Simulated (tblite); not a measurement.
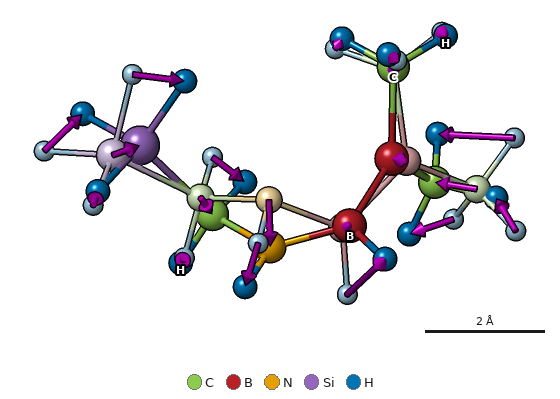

This is a relaxation of C₃H₁₃B₂NSi. The starting structure is drawn faded, the final one solid; purple arrows show the displacements, at their true length. The two geometries are superimposed by the best rigid fit.

A ball-and-stick model, seen at a tilt.

All numbers below come from GFN2-xTB geometry optimisation, gas phase in tblite. 

Question: Which element moves most?

Answer: Hydrogen: up to 2.05 Å, against 0.83 Å for nitrogen.

Question: Describe the change and its energy.

Answer: The atom that moves furthest after the best rigid fit is an H atom (2.05 Å). By element the largest moves are H 2.05 Å, N 0.83 Å, C 0.74 Å, B 0.64 Å, Si 0.56 Å. Among the contacts that change: B–N 1.527 → 1.384 Å, H–N 1.055 → 1.010 Å, C–Si 1.877 → 1.910 Å, C–H 1.116 → 1.088 Å. Among the angles between lasting bonds that change: B–N–C 110.1° → 126.5°, B–N–H 105.9° → 121.9°, N–B–H 120.2° → 114.7°. Among other motions, groups turn about B–B by about 90°, B–C by about 30°, B–C by about 25°. After 169 geometry steps the energy has fallen by 163.7 kJ/mol.

A run of the GFN2-xTB geometry optimisation behind this (20 atoms in its input) took 3 s of wall time on one thread of Intel Xeon at 2.7 GHz, with a peak memory of 0.18 GiB. The host was shared with other jobs.
